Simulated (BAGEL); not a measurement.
# HF/cc-pVDZ (density fitting with qzvpp-jkfit) run of CH5GaS (SMILES [CH3][GaH][SH])

Aim: the vertical ionisation energy of CH5GaS at HF/cc-pVDZ (density fitting with qzvpp-jkfit), from 2 runs. 

Program for the calculation: BAGEL 1.2.2.

3 further runs of the same task are left out: 1 that didn't finish, 2 set aside as unsound or not needed.

### 1 The molecule

CH5GaS: 8 atoms, total charge 0, spin state singlet. SMILES: `[CH3][GaH][SH]`. Geometry: relaxed at PBE0-D4/def2-TZVP. This is one conformer, not always the lowest.

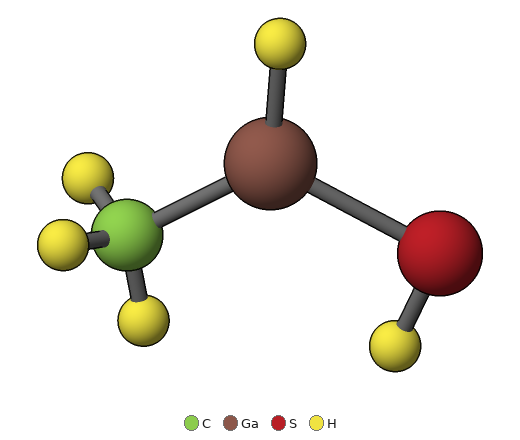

The structure, seen from a chosen angle (carbon green, gallium brown, sulfur red, hydrogen yellow).

### 2 A single-point energy at HF/cc-pVDZ (density fitting with qzvpp-jkfit)

The input, input.json:

```json
{ "bagel": [

{
  "title": "molecule",
  "basis": "cc-pvdz.json",
  "df_basis": "qzvpp-jkfit",
  "angstrom": true,
  "geometry": [
    { "atom": "C", "xyz": [      -0.822600,       0.630300,      -0.510700 ] },
    { "atom": "Ga", "xyz": [       0.973600,       0.037600,       0.003700 ] },
    { "atom": "S", "xyz": [       1.217500,      -1.725900,       1.309100 ] },
    { "atom": "H", "xyz": [      -0.967200,       1.675400,      -0.226100 ] },
    { "atom": "H", "xyz": [      -1.600900,       0.027200,      -0.042900 ] },
    { "atom": "H", "xyz": [      -0.936300,       0.569300,      -1.596000 ] },
    { "atom": "H", "xyz": [       2.326300,       0.695600,      -0.424400 ] },
    { "atom": "H", "xyz": [      -0.098200,      -1.966600,       1.431400 ] }
  ]
},

{
  "title": "hf"
},

{
  "title": "print",
  "file": "orbitals.molden",
  "orbitals": true
}

]}
```

The basis set cc-pVDZ is read from a file made from the Basis Set Exchange's data (not shown).

Command:

```bash
$ BAGEL_NUM_THREADS=1 BAGEL input.json > input.out
```

What it wrote:

```text
* using 1 threads per process

  ===============================================================
  ===============================================================

  *** Geometry ***

  { "atom" : "C", "xyz" : [     -1.554489,      1.191094,     -0.965083 ] },
  { "atom" : "Ga", "xyz" : [      1.839837,      0.071054,      0.006992 ] },
  { "atom" : "S", "xyz" : [      2.300742,     -3.261478,      2.473840 ] },
  { "atom" : "H", "xyz" : [     -1.827743,      3.166047,     -0.427267 ] },
  { "atom" : "H", "xyz" : [     -3.025263,      0.051401,     -0.081069 ] },
  { "atom" : "H", "xyz" : [     -1.769351,      1.075821,     -3.016003 ] },
  { "atom" : "H", "xyz" : [      4.396070,      1.314493,     -0.802000 ] },
  { "atom" : "H", "xyz" : [     -0.185571,     -3.716335,      2.704954 ] },

  Number of auxiliary basis functions:      559

  Since a DF basis is specified, we compute 2- and 3-index integrals:
    o Being stored without compression. Storage requirement is 0.032 GB

  Number of basis functions:       84
  Number of electrons      :       58

    * METHOD: MOLECULE                             0.86

  *** RHF ***

  === Nuclear Repulsion ===
   246.8899367676

      * DIIS with orbital gradients will be used.

  === RHF iteration (cc-pvdz.json) ===
      0      -2361.45128641          0.01235692           0.20
      1      -2361.54513964          0.00572261           0.19
      2      -2361.56291168          0.00120918           0.19
      3      -2361.56428881          0.00016546           0.19
      4      -2361.56432216          0.00005952           0.20
      5      -2361.56432675          0.00001674           0.19
      6      -2361.56432704          0.00000403           0.19
      7      -2361.56432706          0.00000127           0.21
      8      -2361.56432707          0.00000049           0.23
      9      -2361.56432707          0.00000012           0.21
     10      -2361.56432707          0.00000004           0.23
     11      -2361.56432707          0.00000001           0.19
     12      -2361.56432707          0.00000000           0.18
    * SCF iteration converged.

    * Permanent dipole moment:
           (    0.657983,    -0.463852,     0.368342) a.u.

    * METHOD: HF                                   3.26

    * METHOD: PRINT                                0.02

  ===============================================================
```

Run time: 4.8 s. Hardware: 1 thread of Intel Xeon at 2.50GHz (Skylake/Cascade Lake), shared host.

### 3 The doublet cation, same level

The input, calc.json:

```json
{ "bagel" : [

{
  "title" : "molecule",
  "basis" : "cc-pvdz.json",
  "df_basis" : "qzvpp-jkfit",
  "angstrom" : true,
  "geometry" : [
    { "atom" : "C", "xyz" : [   -0.822600,    0.630300,   -0.510700 ] },
    { "atom" : "Ga", "xyz" : [    0.973600,    0.037600,    0.003700 ] },
    { "atom" : "S", "xyz" : [    1.217500,   -1.725900,    1.309100 ] },
    { "atom" : "H", "xyz" : [   -0.967200,    1.675400,   -0.226100 ] },
    { "atom" : "H", "xyz" : [   -1.600900,    0.027200,   -0.042900 ] },
    { "atom" : "H", "xyz" : [   -0.936300,    0.569300,   -1.596000 ] },
    { "atom" : "H", "xyz" : [    2.326300,    0.695600,   -0.424400 ] },
    { "atom" : "H", "xyz" : [   -0.098200,   -1.966600,    1.431400 ] }
  ]
},
{
  "title" : "uhf",
  "charge" : 1,
  "nopen" : 1
},
{
  "title" : "print",
  "file" : "orbitals.molden",
  "orbitals" : true
}

]}
```

The basis set cc-pVDZ is read from a file made from the Basis Set Exchange's data (not shown).

Command:

```bash
$ BAGEL_NUM_THREADS=1 BAGEL calc.json > calc.out
```

What it wrote:

```text
* using 1 threads per process

  ===============================================================
  ===============================================================

  *** Geometry ***

  { "atom" : "C", "xyz" : [     -1.554489,      1.191094,     -0.965083 ] },
  { "atom" : "Ga", "xyz" : [      1.839837,      0.071054,      0.006992 ] },
  { "atom" : "S", "xyz" : [      2.300742,     -3.261478,      2.473840 ] },
  { "atom" : "H", "xyz" : [     -1.827743,      3.166047,     -0.427267 ] },
  { "atom" : "H", "xyz" : [     -3.025263,      0.051401,     -0.081069 ] },
  { "atom" : "H", "xyz" : [     -1.769351,      1.075821,     -3.016003 ] },
  { "atom" : "H", "xyz" : [      4.396070,      1.314493,     -0.802000 ] },
  { "atom" : "H", "xyz" : [     -0.185571,     -3.716335,      2.704954 ] },

  Number of auxiliary basis functions:      559

  Since a DF basis is specified, we compute 2- and 3-index integrals:
    o Being stored without compression. Storage requirement is 0.032 GB

  Number of basis functions:       84
  Number of electrons      :       58

    * METHOD: MOLECULE                             0.98

  *** Open-shell HF ***

  === Nuclear Repulsion ===
   246.8899367676

      * DIIS with orbital gradients will be used.

  === UHF iteration (cc-pvdz.json) ===
      0      -2361.09494572          0.02722425           0.38
      1      -2361.21975873          0.01317816           0.38
      2      -2361.24017050          0.00579469           0.37
      3      -2361.24529211          0.00098308           0.38
      4      -2361.24560340          0.00013468           0.37
      5      -2361.24561488          0.00005183           0.37
      6      -2361.24561807          0.00000991           0.43
      7      -2361.24561849          0.00000262           0.41
      8      -2361.24561865          0.00000092           0.36
      9      -2361.24561871          0.00000040           0.43
     10      -2361.24561873          0.00000015           0.41
     11      -2361.24561874          0.00000006           0.40
     12      -2361.24561874          0.00000003           0.43
     13      -2361.24561874          0.00000002           0.42
     14      -2361.24561874          0.00000001           0.42
     15      -2361.24561874          0.00000001           0.39
    * SCF iteration converged.

    * S^2 (UHF) is 0.7599

    * Permanent dipole moment:
           (    0.283664,     1.056482,    -0.763669) a.u.

    * METHOD: UHF                                  6.88

    * METHOD: PRINT                                0.02

  ===============================================================
```

It took 8.4 s on 1 thread of Intel Xeon at 2.50GHz (Skylake/Cascade Lake), shared host.

### 4 Outcome

At HF/cc-pVDZ (density fitting with qzvpp-jkfit):

```
                                          quantity           value
                      singlet CH5GaS: total energy  -2361.56433 Eh
                     singlet CH5GaS: dipole moment          2.25 D
                       singlet CH5GaS: HOMO energy       -10.13 eV
                       singlet CH5GaS: LUMO energy         1.81 eV
                     singlet CH5GaS: HOMO–LUMO gap        11.94 eV
                      doublet cation: total energy  -2361.24562 Eh
                              doublet cation: ⟨S²⟩           0.760
vertical ionisation energy (to the doublet cation)        8.672 eV
```

In words: Removing an electron at fixed nuclei costs 8.67 eV (200 kcal/mol). The negative HOMO energy of the first species, 10.13 eV, lies 1.45 eV above that difference.
